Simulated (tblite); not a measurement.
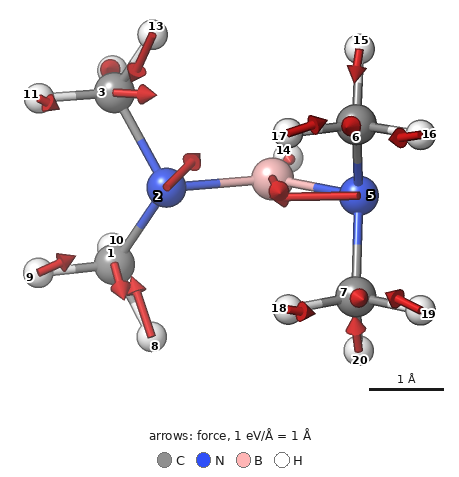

Starting geometry of C₄H₁₃BN₂ with the computed forces as red arrows. Style: ball-and-stick. Shown at a tilt.

The calculation used tblite, GFN2-xTB geometry optimisation, gas phase. 

Q: What follows when this structure is relaxed?

A: It isn't relaxed: the largest force vector, on an N atom, is 1.43 eV/Å. The final displacements have little in common with the starting forces (cosine between the two patterns 0.27). The atom that moves furthest after the best rigid fit is an H atom (2.54 Å). Largest moves by element: H 2.54 Å, C 1.15 Å, B 1.08 Å, N 0.79 Å. Among the contacts that change: B–N 1.542 → 1.410 Å, C–N 1.485 → 1.443 Å, C–H 1.120 → 1.086 Å, C–N 1.462 → 1.443 Å. Bond angles that change, for instance: C–N–B 110.2° → 127.7°, B–N–C 110.9° → 127.8°, C–N–B 110.1° → 121.1°. Over 215 geometry steps the energy falls by 43.7 kcal/mol.

The GFN2-xTB geometry optimisation behind this (20 atoms in its input) took 2.2 s on one thread of Arm Neoverse N1, with a peak memory of 0.18 GiB. The host was shared, so the time is rough.
